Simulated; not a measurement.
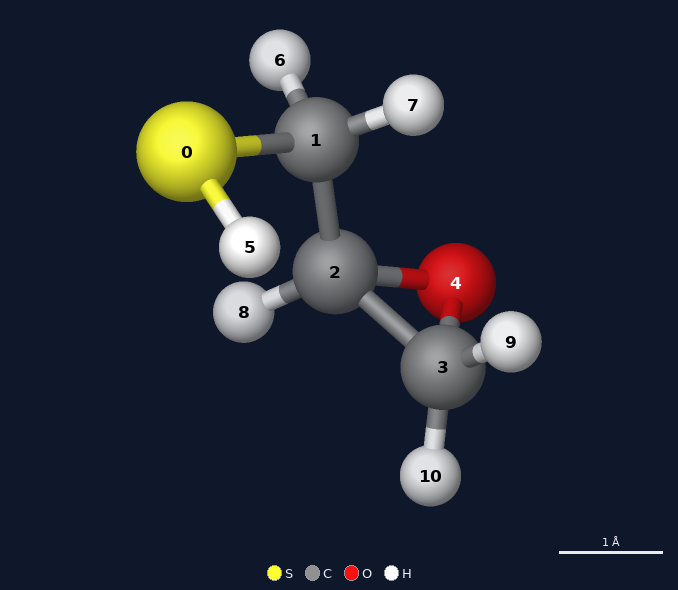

The structure as it stands in the input. Atoms are numbered from 0, in the order of the input.

The calculation was set up as follows.

```yaml
crystal:
  periodic: [false, false, false]
  atoms:
    - {symbol: S, position_ang: [-1.476591, -0.055879, -1.785221]}
    - {symbol: C, position_ang: [-0.588145, -0.872433, -0.436754]}
    - {symbol: C, position_ang: [-0.227300, 0.076742, 0.663595]}
    - {symbol: C, position_ang: [1.093137, 0.691739, 0.724514]}
    - {symbol: O, position_ang: [0.747023, -0.381544, 1.586294]}
    - {symbol: H, position_ang: [-0.489498, 0.785395, -2.133296]}
    - {symbol: H, position_ang: [-1.277163, -1.636238, -0.067678]}
    - {symbol: H, position_ang: [0.302137, -1.381807, -0.808915]}
    - {symbol: H, position_ang: [-1.064063, 0.609994, 1.111476]}
    - {symbol: H, position_ang: [1.826985, 0.450775, -0.042169]}
    - {symbol: H, position_ang: [1.218976, 1.656457, 1.208853]}
basis:
  gaussian: {orbitals: def2-SVP}
hamiltonian: {xc: {name: BLYP}}
md: {timestep: 1 fs, n_steps: 50, ensemble: nvt_nose_hoover, temperature: 1500, initial_velocities: maxwell_boltzmann, seed: 732}
```

It was started with:

```sh
dft run in.yaml --threads 4 --pin off --events-out ev --progress --plain --max-ram 10444MiB
```

Output (its end):

```
mean field -16079.23269657 eV, -590.9009027037 hartree, gradient 2.3e-5 eV, S^2 0.000000; 1 other end points of the search recorded, 0 dependent functions left out
the calculation of the forces begins
reference -16079.23298499 eV, -590.9009133029 hartree; 24, 24 occupied and 80, 80 virtual orbitals, 1170 factors
md step    50: t =    50.00 fs  T =   778.1 K  F+E_penalty+E_count = -16079.23269657 eV  E_kin = 0.905250 eV  conserved = -16078.43637225 eV  (30 SCF iters)
Total energy: -16079.23298499 eV, -590.9009133029 hartree
Atom 0 at    -1.409691    -0.025302    -1.861127 Å, force     0.380025     0.987229    -0.126283 eV/Å
Atom 1 at    -0.778671    -0.860894    -0.362987 Å, force    -0.649248    -1.741654     0.682207 eV/Å
Atom 2 at    -0.265951    -0.017379     0.904004 Å, force    -1.462730    -0.737505     1.453450 eV/Å
Atom 3 at     0.901866     0.807772     0.619810 Å, force     1.186265    -0.155341     0.766909 eV/Å
Atom 4 at     0.979195    -0.432302     1.574114 Å, force    -0.128938     1.110186    -2.505196 eV/Å
Atom 5 at    -0.135196     0.379573    -2.158772 Å, force    -0.329457     0.265946    -0.488417 eV/Å
Atom 6 at    -1.654186    -1.592849    -0.214567 Å, force     1.033135     0.718006     0.737536 eV/Å
Atom 7 at     0.030657    -1.507980    -0.804446 Å, force    -0.064808     0.314971     0.952427 eV/Å
Atom 8 at    -0.971887     0.238541     1.815696 Å, force     0.412843    -0.122172    -2.183068 eV/Å
Atom 9 at     1.295656     0.629226    -0.472339 Å, force    -0.013152     0.572796     1.925919 eV/Å
Atom 10 at     1.149424     1.772582     1.214249 Å, force    -0.363936    -1.212463    -1.215484 eV/Å
Dipole moment:    -0.006608     0.174052    -0.123707 e Å
```

The calculation finished and met its thresholds.

Time and hardware: the run behind this (11 atoms in its input) took 52 s (wall time) on 4 threads of Arm Neoverse V1. The host was shared with other jobs. The program was a development build.
